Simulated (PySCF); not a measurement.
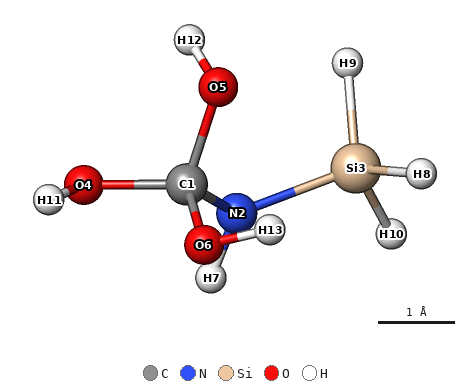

Figure 1. The structure as given in the input (ball-and-stick view, seen at a tilt; atoms are numbered from 1 in the order of the input). Bond lengths as drawn: C–N 1.42 Å, C–O 1.36 to 1.40 Å, H–N 0.99 Å, H–O 0.95 to 0.96 Å, H–Si 1.44 to 1.50 Å and N–Si 1.72 Å.

**Geometry relaxation of CH7NO3Si**

The run: geometry relaxation of CH7NO3Si, SMILES OC(O)(O)N[SiH3]. Method and program: PBE0-D3(BJ)/def2-SVP geometry optimisation, gas phase (PySCF 2.14.0).

Input file
```
{"job": {"xc": "PBE0", "basis": "def2-SVP", "d3": "d3bj", "grid": 2, "kind": "geom", "shake": 0.01}, "charge": 0, "multiplicity": 1}
C      0.126042     0.388660     0.801410
N     -0.841357    -0.211163    -0.053942
Si    -0.353750    -0.823366    -1.590810
O     -0.508525     1.343414     1.583036
O      1.089081     1.000038    -0.004330
O      0.755477    -0.467077     1.644871
H     -1.630552    -0.552952     0.441782
H      0.917001    -1.604097    -1.486645
H     -0.123827     0.305370    -2.482723
H     -1.463170    -1.659658    -1.974713
H     -0.057587     1.432526     2.419810
H      0.719061     1.782945    -0.415105
H      1.382317    -0.952011     1.124762
```

The first line tells a small driver script what to run in PySCF; the rest is the geometry in Å.

Run as:
```bash
OMP_NUM_THREADS=1 python <driver script> task.json out
```

The program's output
```
step   0  E = -611.46378306  max force = 0.031443
step   1  E = -611.46962261  max force = 0.008716
step   2  E = -611.46996021  max force = 0.002862
step   3  E = -611.47005697  max force = 0.000779
step   4  E = -611.47009298  max force = 0.000540
step   5  E = -611.47010397  max force = 0.000594
step   6  E = -611.47010977  max force = 0.000475
step   7  E = -611.47011181  max force = 0.000141
optimisation converged
```

Trajectory as extended XYZ (Å, eV, eV/Å), 8 frames, from step=0 to step=7
```
13
Properties=species:S:1:pos:R:3:forces:R:3 step=0 energy=-16638.77704
C     0.1260    0.3887    0.8014   -0.8799   1.6169  -0.1093
N    -0.8414   -0.2112   -0.0539    0.7769   0.5000   0.1337
Si   -0.3538   -0.8234   -1.5908    0.6376   0.2383   0.6307
O    -0.5085    1.3434    1.5830   -0.7523  -0.1852  -0.4643
O     1.0891    1.0000   -0.0043    0.7691  -0.6041  -0.0311
O     0.7555   -0.4671    1.6449    0.0601  -0.1370   0.8844
H    -1.6305   -0.5530    0.4418   -0.8274  -0.4192   0.4338
H     0.9170   -1.6041   -1.4867    0.0147  -0.1638  -0.1304
H    -0.1238    0.3054   -2.4827    0.0634   0.3380  -0.7273
H    -1.4632   -1.6597   -1.9747   -0.6867  -0.6239  -0.5351
H    -0.0576    1.4325    2.4198    0.4733  -0.1246   0.3061
H     0.7191    1.7830   -0.4151   -0.3318   0.1672  -0.0049
H     1.3823   -0.9520    1.1248    0.6831  -0.6024  -0.3865
13
Properties=species:S:1:pos:R:3:forces:R:3 step=1 energy=-16638.93594
C     0.1293    0.4115    0.8525    0.2582  -0.4482  -0.1334
N    -0.7950   -0.2333   -0.0151   -0.1191  -0.0671  -0.0069
Si   -0.3476   -0.8350   -1.5868    0.0932  -0.0565  -0.0486
O    -0.5471    1.3506    1.5829    0.1618   0.1941   0.0883
O     1.1550    0.9461    0.0575   -0.1212   0.2090  -0.0056
O     0.7631   -0.4327    1.7594   -0.0806   0.0030   0.0432
H    -1.6095   -0.6019    0.4651    0.0097   0.0457  -0.0399
H     0.8894   -1.6801   -1.5476   -0.0108   0.0121  -0.0291
H    -0.1402    0.2387   -2.6088    0.0242   0.0303   0.0873
H    -1.4857   -1.6783   -2.0508   -0.0630  -0.0243   0.0582
H     0.0588    1.6192    2.2879   -0.1113  -0.0245   0.0213
H     0.7640    1.6712   -0.4464    0.0378   0.0292  -0.0320
H     1.3898   -0.9847    1.2735   -0.0789   0.0972  -0.0027
13
Properties=species:S:1:pos:R:3:forces:R:3 step=2 energy=-16638.94513
C     0.1374    0.4085    0.8447    0.0547   0.0275   0.0281
N    -0.7886   -0.2373   -0.0226    0.0425  -0.0075   0.0329
Si   -0.3437   -0.8518   -1.5887   -0.0113  -0.0017  -0.0512
O    -0.5391    1.3482    1.5802   -0.0917   0.1472   0.0334
O     1.1526    0.9740    0.0556   -0.0262  -0.0946   0.0144
O     0.7642   -0.4311    1.7575    0.0271   0.0347  -0.1313
H    -1.6102   -0.5927    0.4538    0.0053   0.0226   0.0047
H     0.8784   -1.7169   -1.5588    0.0017   0.0014  -0.0058
H    -0.1169    0.2321   -2.5930    0.0221   0.0048   0.0193
H    -1.5067   -1.6726   -2.0385   -0.0021  -0.0079   0.0231
H     0.0452    1.6012    2.3073   -0.0287  -0.0647  -0.0137
H     0.7573    1.7018   -0.4418   -0.0193  -0.0351   0.0338
H     1.3945   -0.9721    1.2676    0.0261  -0.0266   0.0123
13
Properties=species:S:1:pos:R:3:forces:R:3 step=3 energy=-16638.94776
C     0.1397    0.4118    0.8438    0.0336   0.0217  -0.0157
N    -0.7833   -0.2358   -0.0238   -0.0101  -0.0215   0.0245
Si   -0.3424   -0.8558   -1.5892   -0.0294   0.0163  -0.0109
O    -0.5426    1.3532    1.5777   -0.0171   0.0045  -0.0201
O     1.1526    0.9749    0.0537   -0.0009  -0.0195   0.0042
O     0.7708   -0.4279    1.7513   -0.0093   0.0401  -0.0073
H    -1.6079   -0.5836    0.4520   -0.0128   0.0072   0.0028
H     0.8726   -1.7307   -1.5629    0.0039  -0.0035   0.0002
H    -0.1039    0.2307   -2.5868    0.0120  -0.0029  -0.0074
H    -1.5158   -1.6672   -2.0304    0.0135   0.0001   0.0024
H     0.0291    1.5876    2.3196    0.0054  -0.0314   0.0226
H     0.7523    1.7000   -0.4425   -0.0022  -0.0046   0.0022
H     1.4031   -0.9658    1.2606    0.0134  -0.0065   0.0024
13
Properties=species:S:1:pos:R:3:forces:R:3 step=4 energy=-16638.94874
C     0.1415    0.4144    0.8403   -0.0278   0.0197   0.0098
N    -0.7844   -0.2340   -0.0235    0.0162  -0.0275  -0.0127
Si   -0.3436   -0.8566   -1.5883   -0.0187   0.0072   0.0086
O    -0.5424    1.3542    1.5765    0.0224  -0.0036  -0.0251
O     1.1524    0.9755    0.0479   -0.0137   0.0052  -0.0059
O     0.7760   -0.4207    1.7480    0.0047  -0.0166   0.0254
H    -1.6118   -0.5752    0.4525   -0.0025   0.0103   0.0014
H     0.8667   -1.7383   -1.5591    0.0014  -0.0023   0.0026
H    -0.0923    0.2283   -2.5847   -0.0025  -0.0041  -0.0100
H    -1.5197   -1.6634   -2.0291    0.0068   0.0015  -0.0102
H     0.0206    1.5657    2.3318    0.0023  -0.0042   0.0258
H     0.7494    1.6984   -0.4488    0.0062   0.0111  -0.0119
H     1.4118   -0.9571    1.2599    0.0053   0.0035   0.0022
13
Properties=species:S:1:pos:R:3:forces:R:3 step=5 energy=-16638.94904
C     0.1445    0.4174    0.8402   -0.0130   0.0228  -0.0260
N    -0.7785   -0.2333   -0.0259   -0.0087  -0.0242   0.0123
Si   -0.3474   -0.8599   -1.5923    0.0153   0.0098   0.0306
O    -0.5428    1.3552    1.5764    0.0218  -0.0144  -0.0156
O     1.1547    0.9802    0.0490    0.0051   0.0129  -0.0051
O     0.7796   -0.4148    1.7502    0.0035  -0.0288   0.0199
H    -1.6084   -0.5676    0.4505   -0.0105   0.0042  -0.0068
H     0.8574   -1.7498   -1.5648   -0.0005   0.0016   0.0014
H    -0.0895    0.2205   -2.5919   -0.0081  -0.0002  -0.0041
H    -1.5283   -1.6608   -2.0299   -0.0019   0.0038  -0.0059
H     0.0086    1.5490    2.3453   -0.0036   0.0012   0.0037
H     0.7520    1.7020   -0.4501    0.0030   0.0008  -0.0022
H     1.4224   -0.9470    1.2664   -0.0024   0.0104  -0.0021
13
Properties=species:S:1:pos:R:3:forces:R:3 step=6 energy=-16638.94920
C     0.1435    0.4172    0.8387   -0.0244   0.0136  -0.0001
N    -0.7832   -0.2330   -0.0237    0.0061  -0.0092  -0.0015
Si   -0.3465   -0.8584   -1.5884    0.0089  -0.0006   0.0058
O    -0.5390    1.3566    1.5766    0.0145  -0.0101  -0.0012
O     1.1521    0.9778    0.0434    0.0087   0.0012  -0.0027
O     0.7802   -0.4163    1.7473    0.0029  -0.0100   0.0093
H    -1.6146   -0.5649    0.4520    0.0003   0.0072  -0.0023
H     0.8592   -1.7469   -1.5566   -0.0013   0.0016   0.0017
H    -0.0868    0.2219   -2.5878   -0.0077  -0.0003  -0.0020
H    -1.5245   -1.6601   -2.0323   -0.0041   0.0005  -0.0031
H     0.0114    1.5445    2.3477   -0.0036   0.0009  -0.0057
H     0.7499    1.6999   -0.4555   -0.0004  -0.0014   0.0041
H     1.4227   -0.9472    1.2618    0.0001   0.0066  -0.0023
13
Properties=species:S:1:pos:R:3:forces:R:3 step=7 energy=-16638.94925
C     0.1436    0.4169    0.8388   -0.0072   0.0024   0.0041
N    -0.7828   -0.2333   -0.0238    0.0070  -0.0039   0.0019
Si   -0.3470   -0.8585   -1.5886    0.0027  -0.0014  -0.0026
O    -0.5386    1.3564    1.5760    0.0004   0.0011   0.0013
O     1.1536    0.9768    0.0447   -0.0002  -0.0032  -0.0047
O     0.7794   -0.4171    1.7480   -0.0001  -0.0065   0.0020
H    -1.6147   -0.5641    0.4515   -0.0012   0.0065  -0.0016
H     0.8594   -1.7458   -1.5575   -0.0003   0.0017   0.0006
H    -0.0909    0.2216   -2.5893   -0.0025   0.0004  -0.0005
H    -1.5250   -1.6608   -2.0319   -0.0014  -0.0003   0.0003
H     0.0118    1.5452    2.3468   -0.0006   0.0003  -0.0022
H     0.7524    1.6998   -0.4537    0.0001   0.0011   0.0010
H     1.4232   -0.9461    1.2623    0.0035   0.0019   0.0005
```

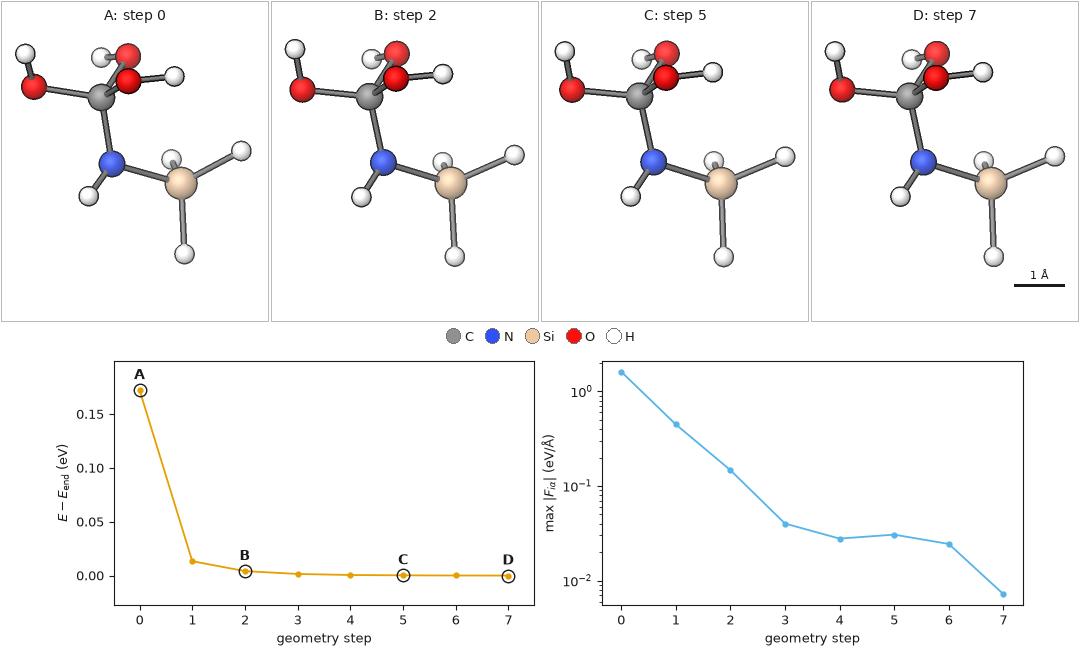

Figure 2. Frames of the relaxation (ball-and-stick view, seen at a tilt) above the curves, on which the letters mark them (steps are counted from 0).

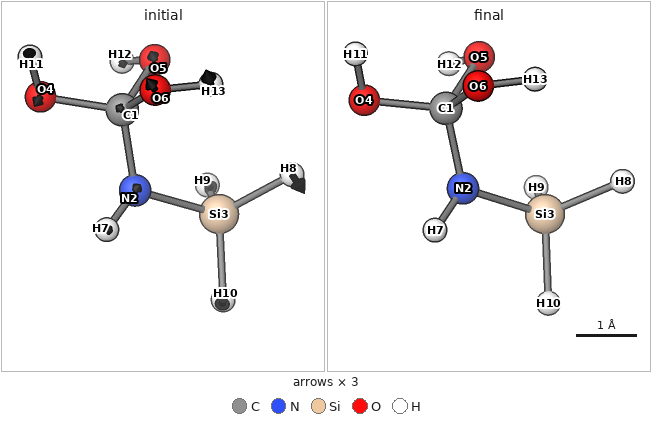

Figure 3. Before (left) and after (right) the relaxation, at one scale (ball-and-stick view, seen at a tilt). The black arrows give the displacements, magnified 3 times. H8 moves most after the best rigid fit: 0.15 Å. Largest moves by element: H 0.15 Å, O 0.10 Å, N 0.06 Å, C 0.05 Å, Si 0.02 Å. Distances before and after: Si3–H10 1.441 → 1.493 Å, Si3–H9 1.457 → 1.494 Å, C1–O6 1.356 → 1.388 Å, N2–H7 0.993 → 1.014 Å. Among the angles that change: H9–Si3–H10 114.1° → 109.0°, N2–Si3–H9 108.4° → 112.7°, C1–O4–H11 110.0° → 106.2°. The energy falls by 0.172 eV in 7 geometry steps. Largest force component: 1.6 eV/Å at the start, 0.0072 eV/Å at the end. (Atoms are counted from 1 in the order of the input.)

Summary

```json
{"quantity": "outcome", "value": "converged"}
{"quantity": "total energy", "value": "−611.470112 hartree"}
{"quantity": "dipole moment", "value": "0.17 D"}
{"quantity": "point group", "value": "C1"}
{"quantity": "hardware", "value": "1 CPU thread, shared host"}
{"quantity": "wall time", "value": "58 s"}
{"quantity": "peak memory", "value": "0.7 GiB"}
```

Hardware: one thread of Arm Neoverse V1. The machine was shared with other jobs.
